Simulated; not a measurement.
NaTl₂H₃

```yaml
crystal:
  lattice:
    - [3.34358, 0.00000, 0.00000]
    - [0.00000, 4.25100, 0.00000]
    - [0.00000, 0.00000, 13.28013]
  atoms:
    - { symbol: Na, position: [0.00000, 0.00000, 0.00000] }
    - { symbol: Na, position: [0.50000, 0.50000, 0.50000] }
    - { symbol: Tl, position: [0.00000, 0.00000, 0.65768] }
    - { symbol: Tl, position: [0.50000, 0.50000, 0.15768] }
    - { symbol: Tl, position: [0.00000, 0.00000, 0.34232] }
    - { symbol: Tl, position: [0.50000, 0.50000, 0.84232] }
    - { symbol: H, position: [0.00000, 0.50000, 0.00000] }
    - { symbol: H, position: [0.50000, 0.00000, 0.50000] }
    - { symbol: H, position: [0.50000, 0.00000, 0.11139] }
    - { symbol: H, position: [0.00000, 0.50000, 0.61139] }
    - { symbol: H, position: [0.00000, 0.50000, 0.38861] }
    - { symbol: H, position: [0.50000, 0.00000, 0.88861] }
```

Space group Immm; a cell that goes back to a database of computed crystals (as listed there, or changed since), not necessarily the ambient phase; started from the NaPr2Se3-71 prototype, which need not be the ambient phase.

The calculation used DFT, PBEsol, plane waves, PAW.

Predict the valence pseudo-density and electron localisation function between the atoms.

Answer. Na–H (2.13 Å): ρ at the midpoint is about 0.12 e/Å³; the ELF climbs to about 1 towards the hydrogen; an ionic contact to a hydride ion.
Tl–H (2.21 Å): the density is about 0.49 e/Å³ at the midpoint; the ELF climbs to about 1 towards the hydrogen.

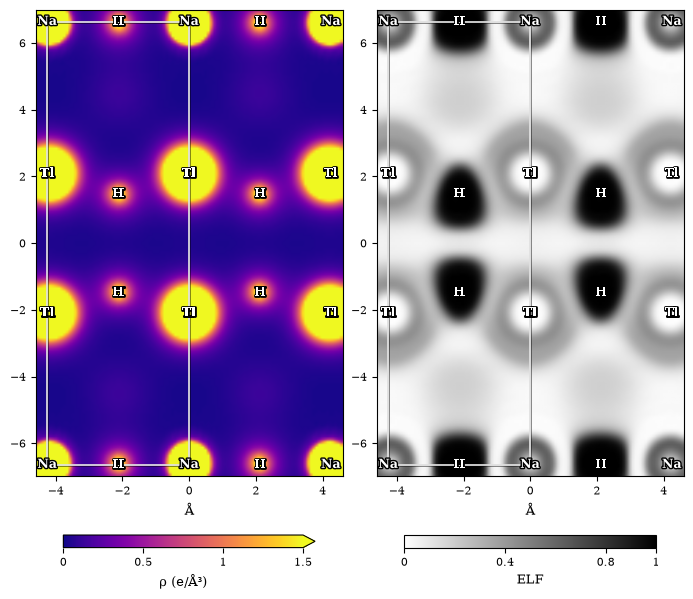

Computed valence pseudo-density and electron localisation function on the (100) plane of the conventional cell, in this order. 

In a PAW calculation such maps are meaningful between the atoms, not at the nuclei.

The PBEsol relaxation behind this (6 atoms in its input) needed 1.7 min of wall time on 2 threads of Arm Neoverse V1, with a peak memory of 0.57 GiB. Launch command: `dft run input.yaml --threads 2 --pin off --max-ram 2211MiB --backend cpu --events-out ev --progress --plain --runs-dir out`. The host was shared with other jobs. The program was a development build.
